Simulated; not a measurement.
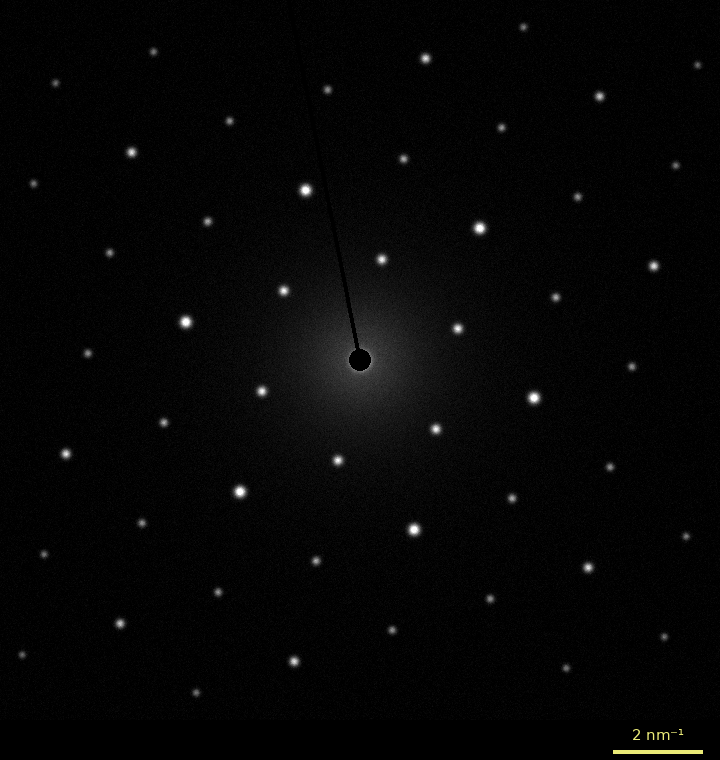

Simulated selected-area electron diffraction pattern (300 kV, kinematic approximation, thin crystal, B = 0.5 Å² for all atoms).

Phase: RaCl2, space group P-3m1 (No. 164), a = 4.97 Å, c = 8.14 Å (hexagonal axes). Structure: the end point of a relaxation in a fixed cell with the program, DFT r2SCAN, scalar-relativistic, plane waves, PAW; the starting structure was generated, so it need not be a known form of this composition.

```cif
data_structure
_symmetry_space_group_name_H-M 'P-3m1'
_symmetry_Int_Tables_number 164
_cell_length_a 4.9704
_cell_length_b 4.9704
_cell_length_c 8.1435
_cell_angle_alpha 90.000
_cell_angle_beta 90.000
_cell_angle_gamma 120.000
_cell_volume 174.23
loop_
_atom_site_label
_atom_site_type_symbol
_atom_site_symmetry_multiplicity
_atom_site_Wyckoff_symbol
_atom_site_fract_x
_atom_site_fract_y
_atom_site_fract_z
_atom_site_occupancy
Ra1 Ra 1 a 0.00000 0.00000 0.00000 1
Cl1 Cl 2 d 0.33333 0.66667 0.16718 1
```

Which low-index zone axis gives this pattern?

Answer. The spots form a hexagonal net with both shortest vectors at d = 4.30 Å, 60.0° apart. They index as 1 -1 0 and 1 0 0, so the zone axis is [001].

Run time: the r2SCAN relaxation behind this (3 atoms in its input) took 43 s of wall time on 4 threads of AMD EPYC 7571. The command was `dft run input.yaml --threads 4 --pin off --max-ram 8192MiB --backend cpu --events-out ev --progress --plain --runs-dir out`. The host was shared with other jobs. The program was a development build.
